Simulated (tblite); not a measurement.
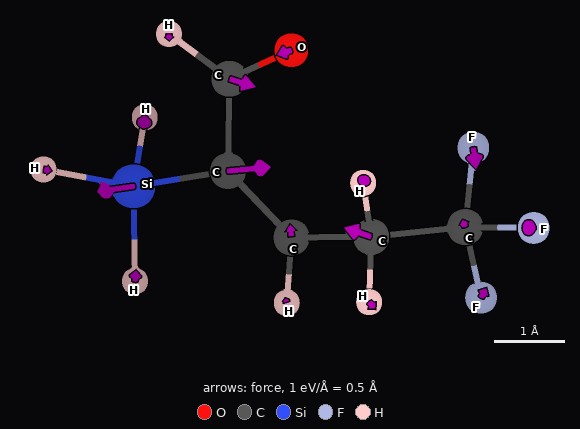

Starting geometry of C5H7F3OSi with the computed forces as purple arrows. The picture is a ball-and-stick view, seen at a tilt.

Method: GFN2-xTB geometry optimisation, gas phase (tblite). 

What follows when this structure is relaxed?

Answer. It isn't relaxed: the largest force vector, on the Si atom, is 1.80 eV/Å. The final displacements have little in common with the starting forces (cosine between the two patterns 0.12). The energy falls by 4.69 kcal/mol in 107 geometry steps. The O atom moves most after the best rigid fit: 0.95 Å. Largest moves by element: O 0.95 Å, F 0.45 Å, H 0.42 Å, C 0.21 Å, Si 0.05 Å. Among the contacts that change: C–Si 1.841 → 1.899 Å, H–Si 1.501 → 1.463 Å, C–C 1.491 → 1.466 Å, C–C 1.520 → 1.498 Å. Among the angles between lasting bonds that change: H–C–H 105.3° → 108.8°, C–C–C 113.6° → 110.2°, C–C–C 129.6° → 126.2°. Among other motions, groups turn about C–C by about 40°.

Timing: the GFN2-xTB geometry optimisation behind this (17 atoms in its input) needed 1.4 s of wall time on one thread of Arm Neoverse N1, with a peak memory of 0.18 GiB. The host was shared with other jobs, which can slow a run.
